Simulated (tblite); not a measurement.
# CH4F2HfO (SMILES [CH3][Hf]([OH])([F])[F]): GFN1-xTB

Aim: the adiabatic electron affinity of CH4F2HfO at GFN1-xTB, from 2 runs. 

The calculation is run with tblite 0.8.0.

5 further runs of the same task are left out: 5 set aside as unsound or not needed.

### Step 1. The structure to begin with

CH4F2HfO has 9 atoms, charge 0, and is taken as a singlet. SMILES: `[CH3][Hf]([OH])([F])[F]`. The shape comes from GFN2-xTB, which is rough for such elements, and wasn't checked as a minimum. This is one conformer, not always the lowest. The run starts from this shape.

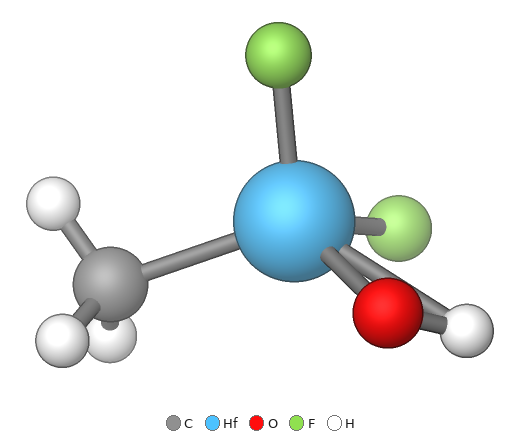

Viewed from a chosen angle; carbon grey, hafnium blue, oxygen red, fluorine green, hydrogen white.

### Step 2. A geometry optimisation at GFN1-xTB

input.xyz

```xyz
9

C     -1.490000     0.032890    -0.150690
Hf     0.696910     0.230090    -0.031830
O      1.578760    -0.437380     1.472610
F      1.558450    -0.829420    -1.336440
F      1.071320     1.993660    -0.532670
H     -2.055930    -0.019670     0.788360
H     -1.782510    -0.853420    -0.736450
H     -1.876950     0.909770    -0.696600
H      2.299940    -1.026520     1.223710
```

job.py

```python
# GFN1-xTB geometry optimisation with ASE
import json
import numpy as np
from ase.io import read
from tblite.ase import TBLite
from ase.units import kcal, mol as mol_
from ase.units import Debye
from ase.optimize import LBFGS

mol = read("input.xyz")
start = mol.get_positions()

mol.calc = TBLite(method="GFN1-xTB", accuracy=0.1, verbosity=0)
opt = LBFGS(mol, trajectory="opt.traj", logfile="-")
done = opt.run(fmax=0.005, steps=500)
print("converged:", done, "after", opt.nsteps, "steps")
print(f"E: {mol.get_potential_energy() / (kcal / mol_):.6f} kcal/mol")
print(f"Dipole: {np.linalg.norm(mol.get_dipole_moment()) / Debye:.4f} D")
for a, q in zip(mol, mol.get_charges()):
    print(f"{a.symbol}{a.index + 1} {q:+.4f}")
print("Final positions (angstrom):")
for a in mol:
    print(f"{a.symbol:<2} {a.x:12.6f} {a.y:12.6f} {a.z:12.6f}")
print(f"largest displacement {np.linalg.norm(mol.positions - start, axis=1).max():.4f} angstrom")
json.dump(dict(energy=mol.get_potential_energy(), forces=mol.get_forces().tolist(), dipole=mol.get_dipole_moment().tolist(), charges=mol.get_charges().tolist(),
               symbols=mol.get_chemical_symbols(), start=start.tolist(), final=mol.positions.tolist(), success=bool(done)), open("results.json", "w"))
```

Started as:

```
$ python job.py
```

Standard output:

```text
Step     Time          Energy          fmax
LBFGS:    0 hh:mm:ss     -558.716420        1.560169
LBFGS:    1 hh:mm:ss     -558.761540        0.946247
LBFGS:    2 hh:mm:ss     -558.790442        0.279643
LBFGS:    3 hh:mm:ss     -558.794120        0.275769
LBFGS:    4 hh:mm:ss     -558.807752        0.447700
LBFGS:    5 hh:mm:ss     -558.819031        0.585952
LBFGS:    6 hh:mm:ss     -558.839846        0.606050
LBFGS:    7 hh:mm:ss     -558.853304        0.387227
LBFGS:    8 hh:mm:ss     -558.863160        0.224601
LBFGS:    9 hh:mm:ss     -558.870825        0.304613
LBFGS:   10 hh:mm:ss     -558.877435        0.547418
LBFGS:   11 hh:mm:ss     -558.883098        0.336963
LBFGS:   12 hh:mm:ss     -558.890270        0.240162
LBFGS:   13 hh:mm:ss     -558.901070        0.290883
LBFGS:   14 hh:mm:ss     -558.909281        0.377489
LBFGS:   15 hh:mm:ss     -558.923402        0.539476
LBFGS:   16 hh:mm:ss     -558.930171        0.236736
LBFGS:   17 hh:mm:ss     -558.933335        0.464284
LBFGS:   18 hh:mm:ss     -558.937563        0.212985
LBFGS:   19 hh:mm:ss     -558.941845        0.224545
LBFGS:   20 hh:mm:ss     -558.945364        0.179024
LBFGS:   21 hh:mm:ss     -558.947217        0.161672
LBFGS:   22 hh:mm:ss     -558.950598        0.272226
LBFGS:   23 hh:mm:ss     -558.956701        0.358863
LBFGS:   24 hh:mm:ss     -558.964466        0.325859
LBFGS:   25 hh:mm:ss     -558.968443        0.374908
LBFGS:   26 hh:mm:ss     -558.968561        0.299349
[... 65 lines of this table left out ...]
LBFGS:   92 hh:mm:ss     -558.979543        0.029849
LBFGS:   93 hh:mm:ss     -558.979588        0.018828
LBFGS:   94 hh:mm:ss     -558.979605        0.018622
LBFGS:   95 hh:mm:ss     -558.979613        0.013725
LBFGS:   96 hh:mm:ss     -558.979620        0.009576
LBFGS:   97 hh:mm:ss     -558.979625        0.008584
LBFGS:   98 hh:mm:ss     -558.979637        0.020494
LBFGS:   99 hh:mm:ss     -558.979662        0.023108
LBFGS:  100 hh:mm:ss     -558.979705        0.033104
LBFGS:  101 hh:mm:ss     -558.979751        0.020484
LBFGS:  102 hh:mm:ss     -558.979771        0.009514
LBFGS:  103 hh:mm:ss     -558.979766        0.017684
LBFGS:  104 hh:mm:ss     -558.979779        0.004406
converged: True after 104 steps
E: -12890.380039 kcal/mol
Dipole: 3.2150 D
C1 -0.3380
Hf2 +1.3571
O3 -0.7046
F4 -0.4493
F5 -0.4493
H6 +0.0665
H7 +0.0665
H8 +0.0713
H9 +0.3799
Final positions (angstrom):
C     -1.383241     0.008386    -0.167848
Hf     0.832084     0.234483    -0.262286
O      1.559553    -0.671434     1.193357
F      1.231543    -0.446665    -1.905621
F      1.045617     2.045125    -0.262933
H     -1.810489     0.421752     0.757890
H     -1.702908    -1.043109    -0.219432
H     -1.876714     0.528797    -1.002596
H      2.104544    -1.077335     1.869469
largest displacement 0.7598 angstrom
```

Run time: 2.8 s. Hardware: 1 thread of Intel Xeon Platinum 8259CL at 2.50GHz (Skylake/Cascade Lake), shared host.

Steps, from the record of the run:

| step | energy from the first frame kept (eV) | largest force (eV/Å) |
| --- | --- | --- |
| 0 | 0.0000 | 1.5602 |
| 5 | -0.1026 | 0.5859 |
| 10 | -0.1610 | 0.5474 |
| 15 | -0.2070 | 0.5395 |
| 20 | -0.2289 | 0.1790 |
| 25 | -0.2520 | 0.3749 |
| 30 | -0.2553 | 0.1274 |
| 35 | -0.2581 | 0.0394 |
| 40 | -0.2587 | 0.0258 |
| 45 | -0.2593 | 0.0140 |
| 50 | -0.2595 | 0.0262 |
| 55 | -0.2596 | 0.0058 |
| 60 | -0.2597 | 0.0265 |
| 65 | -0.2599 | 0.0079 |
| 70 | -0.2601 | 0.0236 |
| 75 | -0.2602 | 0.0361 |
| 80 | -0.2607 | 0.0790 |
| 85 | -0.2618 | 0.0270 |
| 90 | -0.2628 | 0.0315 |
| 95 | -0.2632 | 0.0137 |
| 100 | -0.2633 | 0.0331 |
| 104 | -0.2634 | 0.0044 |

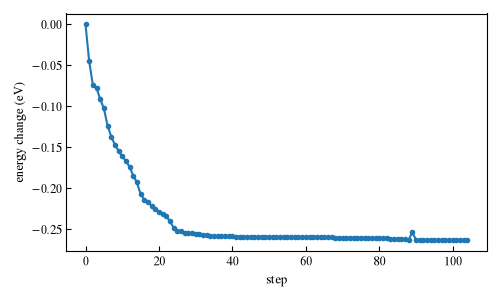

Energy along the run.

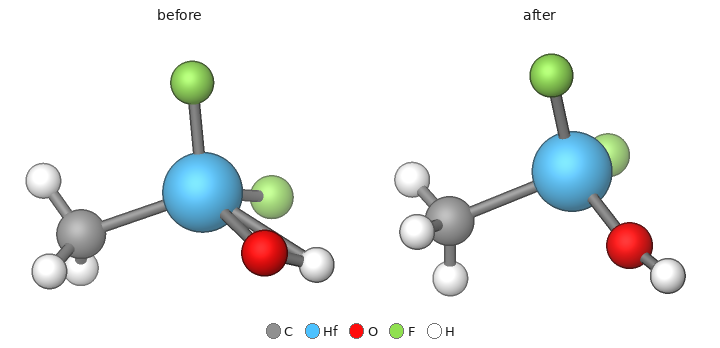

Before and after, at one scale.

After the run. Bond lengths: C1–Hf2 2.229 Å, Hf2–O3 1.862 Å, Hf2–F4 1.823 Å, Hf2–F5 1.823 Å, C1–H6 1.100 Å, C1–H7 1.100 Å, C1–H8 1.101 Å, O3–H9 0.959 Å. Some angles: C1–Hf2–O3 107.8°, C1–Hf2–F4 102.6°, C1–Hf2–F5 102.5°, O3–Hf2–F4 115.9°, O3–Hf2–F5 116.0°, F4–Hf2–F5 110.2°, Hf2–C1–H6 112.6°, Hf2–C1–H7 112.6°, Hf2–C1–H8 111.4°, Hf2–O3–H9 168.3°.

### Step 3. The doublet anion: a geometry optimisation at GFN1-xTB

run.py

```python
import json
import numpy as np
from tblite.interface import Calculator
from scipy.optimize import minimize

symbols = ["C", "Hf", "O", "F", "F", "H", "H", "H", "H"]
numbers = np.array([6, 72, 8, 9, 9, 1, 1, 1, 1])
positions = np.array([
    [-1.490000, 0.032890, -0.150690],
    [0.696910, 0.230090, -0.031830],
    [1.578760, -0.437380, 1.472610],
    [1.558450, -0.829420, -1.336440],
    [1.071320, 1.993660, -0.532670],
    [-2.055930, -0.019670, 0.788360],
    [-1.782510, -0.853420, -0.736450],
    [-1.876950, 0.909770, -0.696600],
    [2.299940, -1.026520, 1.223710],
]) / 0.52917721

xtb = Calculator("GFN1-xTB", numbers, positions, charge=-1, uhf=1)
xtb.set("verbosity", 0)
last, frames, energies, grads = [None], [], [], []

def fun(x):
    xtb.update(x.reshape(-1, 3))
    last[0] = xtb.singlepoint(last[0])
    return float(last[0].get('energy')), last[0].get('gradient').ravel()

def show(x):
    e, g = fun(x)
    frames.append(x.reshape(-1, 3).tolist())
    energies.append(e)
    grads.append(g.reshape(-1, 3).tolist())
    print(f"{len(energies) - 1:4d} {e:16.9f} {np.abs(g).max():12.3e} {np.linalg.norm(g):12.3e}")

print("step      energy/Eh       max grad     grad norm")
show(positions.ravel())
opt = minimize(fun, positions.ravel(), jac=True, method="CG", callback=show, options={"gtol": 0.0001, "maxiter": 200})
print("converged:", opt.success, "-", opt.message)
fun(opt.x)
sp = last[0]
final = opt.x.reshape(-1, 3)
print("final geometry (angstrom)")
for s, p in zip(symbols, final * 0.529177210903):
    print(f"{s:<2} {p[0]:12.6f} {p[1]:12.6f} {p[2]:12.6f}")
print(f"Total energy: {sp.get('energy'):.8f} Eh")
eps = np.atleast_2d(sp.get("orbital-energies")) * 27.211386
occ = np.atleast_2d(sp.get("orbital-occupations"))
filled = occ.sum(axis=0) if eps.shape[0] == 1 else occ[0]
homo = np.nonzero(filled > 0.5)[0].max()
print("  MO   occupation   energy/eV")
for i in range(max(0, homo - 4), min(eps.shape[1], homo + 5)):
    print(f"{i + 1:4d} {filled[i]:10.4f} {eps[0, i]:12.4f}")
mu = sp.get("dipole") * 2.541746
print(f"Dipole moment: {np.linalg.norm(mu):.4f} D, components " + " ".join(f"{c:.4f}" for c in mu))
q = sp.get("charges")
print("Charges:", " ".join(f"{s}{i + 1}={c:+.4f}" for i, (s, c) in enumerate(zip(symbols, q))))
out = {k: np.asarray(sp.get(k)).tolist() for k in ("energy", "gradient", "charges", "dipole", "orbital-energies", "orbital-occupations")}
out.update(symbols=symbols, positions=(positions * 0.529177210903).tolist(), final=final.tolist(), frames=frames, step_energies=energies, grads=grads, success=bool(opt.success))
json.dump(out, open("results.json", "w"))
```

Started as:

```
$ python run.py
```

Standard output:

```text
step      energy/Eh       max grad     grad norm
   0    -20.722964664    2.531e-02    4.547e-02
   1    -20.726769987    1.922e-02    4.309e-02
   2    -20.728384697    1.087e-02    2.600e-02
   3    -20.729810041    6.704e-03    1.468e-02
   4    -20.730277466    4.393e-03    1.008e-02
   5    -20.730477453    3.533e-03    7.665e-03
   6    -20.730563500    2.225e-03    4.921e-03
   7    -20.730647020    2.840e-03    7.074e-03
   8    -20.730828966    3.905e-03    8.136e-03
   9    -20.730994781    2.828e-03    6.927e-03
  10    -20.731019814    2.266e-03    4.938e-03
  11    -20.731047189    1.956e-03    4.389e-03
  12    -20.731086962    1.507e-03    3.500e-03
  13    -20.731111730    1.587e-03    3.479e-03
  14    -20.731147973    1.221e-03    2.906e-03
  15    -20.731179398    1.264e-03    2.644e-03
  16    -20.731207517    1.817e-03    3.235e-03
  17    -20.731234159    2.226e-03    4.391e-03
  18    -20.731286583    3.762e-03    8.102e-03
  19    -20.731369471    3.123e-03    6.491e-03
  20    -20.731497186    2.710e-03    6.940e-03
  21    -20.731671283    2.704e-03    5.570e-03
  22    -20.731772222    3.711e-03    7.852e-03
  23    -20.731893905    3.157e-03    8.562e-03
  24    -20.731997383    3.193e-03    7.798e-03
  25    -20.732084977    3.156e-03    6.181e-03
  26    -20.732126724    1.646e-03    4.610e-03
[... 124 lines of this table left out ...]
 151    -20.732851504    2.475e-04    5.201e-04
 152    -20.732851770    4.461e-04    5.978e-04
 153    -20.732852163    2.529e-04    4.758e-04
 154    -20.732852387    2.477e-04    3.920e-04
 155    -20.732852658    2.283e-04    4.555e-04
 156    -20.732852869    2.557e-04    3.834e-04
 157    -20.732853088    2.231e-04    5.128e-04
 158    -20.732853272    3.956e-04    5.653e-04
 159    -20.732853683    1.463e-04    3.809e-04
 160    -20.732853826    1.809e-04    3.418e-04
 161    -20.732853973    1.535e-04    2.942e-04
 162    -20.732854053    1.218e-04    2.583e-04
 163    -20.732854132    9.881e-05    1.759e-04
converged: True - Optimization terminated successfully.
final geometry (angstrom)
C     -1.473711     0.062106    -0.124888
Hf     0.830302     0.329662    -0.118293
O      1.410545    -0.726472     1.399215
F      2.099991    -0.494376    -1.336542
F      0.875050     2.181927    -0.582973
H     -1.929198     0.511112     0.773832
H     -1.824699    -0.981709    -0.129096
H     -1.985940     0.542795    -0.972348
H      1.997649    -1.425045     1.091093
Total energy: -20.73285413 Eh
  MO   occupation   energy/eV
  13     2.0000      -7.5186
  14     2.0000      -7.4819
  15     2.0000      -7.4406
  16     2.0000      -5.8725
  17     0.9989      -2.0890
  18     0.0011      -1.7367
  19     0.0000      -1.5272
  20     0.0000      -1.1621
  21     0.0000      -0.2070
Dipole moment: 4.2795 D, components -3.1626 -2.5891 1.2685
Charges: C1=-0.4306 Hf2=+1.0444 O3=-0.7826 F4=-0.5842 F5=-0.5806 H6=+0.0120 H7=+0.0045 H8=+0.0103 H9=+0.3067
```

It took 4.2 s on 1 thread of Intel Xeon Platinum 8259CL at 2.50GHz (Skylake/Cascade Lake), shared host.

Steps, from the record of the run:

| step | energy from the first frame kept (eV) | largest force (eV/Å) |
| --- | --- | --- |
| 0 | 0.0000 | 1.6392 |
| 7 | -0.2090 | 0.2227 |
| 14 | -0.2227 | 0.0712 |
| 21 | -0.2369 | 0.1505 |
| 28 | -0.2526 | 0.1847 |
| 35 | -0.2570 | 0.1066 |
| 42 | -0.2595 | 0.1022 |
| 49 | -0.2623 | 0.0528 |
| 56 | -0.2629 | 0.0242 |
| 63 | -0.2633 | 0.0461 |
| 70 | -0.2639 | 0.0343 |
| 77 | -0.2641 | 0.0197 |
| 84 | -0.2644 | 0.0257 |
| 91 | -0.2645 | 0.0142 |
| 98 | -0.2649 | 0.0285 |
| 105 | -0.2655 | 0.0372 |
| 112 | -0.2665 | 0.0624 |
| 119 | -0.2679 | 0.0487 |
| 126 | -0.2683 | 0.0448 |
| 133 | -0.2687 | 0.0419 |
| 140 | -0.2690 | 0.0183 |
| 147 | -0.2690 | 0.0173 |
| 154 | -0.2691 | 0.0134 |
| 161 | -0.2691 | 0.0091 |
| 163 | -0.2691 | 0.0054 |

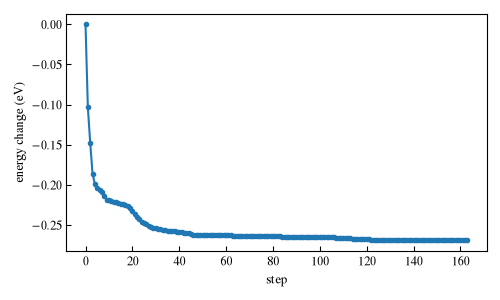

Energy along the run.

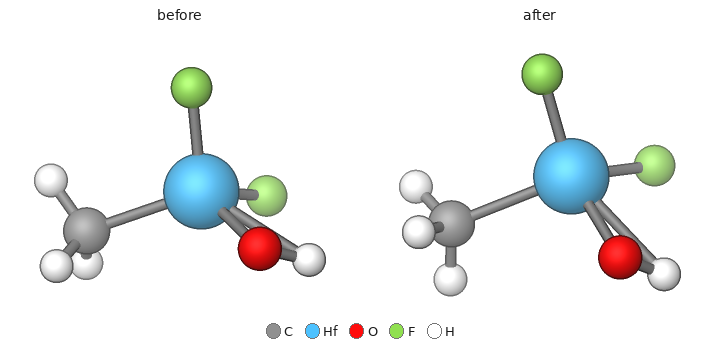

Before and after, at one scale.

After the run. Bond lengths: C1–Hf2 2.320 Å, Hf2–O3 1.938 Å, Hf2–F4 1.943 Å, Hf2–F5 1.910 Å, C1–H6 1.103 Å, C1–H7 1.101 Å, C1–H8 1.101 Å, O3–H9 0.963 Å. Some angles: C1–Hf2–O3 103.7°, C1–Hf2–F4 126.8°, C1–Hf2–F5 97.7°, O3–Hf2–F4 93.7°, O3–Hf2–F5 135.4°, F4–Hf2–F5 104.1°, Hf2–C1–H6 111.2°, Hf2–C1–H7 115.2°, Hf2–C1–H8 114.5°, Hf2–O3–H9 109.1°.

### Step 4. Outcome

Level: GFN1-xTB.

```
                                                              quantity         value
                              run 1, GFN1-xTB: total energy at the end  -20.54213 Eh
                                        run 1, GFN1-xTB: dipole moment        3.21 D
                                doublet anion: total energy at the end  -20.73285 Eh
                  doublet anion: HOMO energy (as the program lists it)      -2.09 eV
                  doublet anion: LUMO energy (as the program lists it)      -1.74 eV
adiabatic electron affinity (to the doublet anion, no zero-point term)      5.190 eV
```

In words: No empirical shift is applied, and without it xTB methods put this difference several eV too high. The adiabatic electron affinity (to the doublet anion, no zero-point term) is 5.19 eV (120 kcal/mol). The optimisation (run 1, GFN1-xTB) took 104 steps and changed the energy by -0.263 eV. The optimisation (doublet anion) took 163 steps and changed the energy by -0.269 eV. Mulliken charges (doublet anion) run from -0.78 on O3 to +1.04 on Hf2.
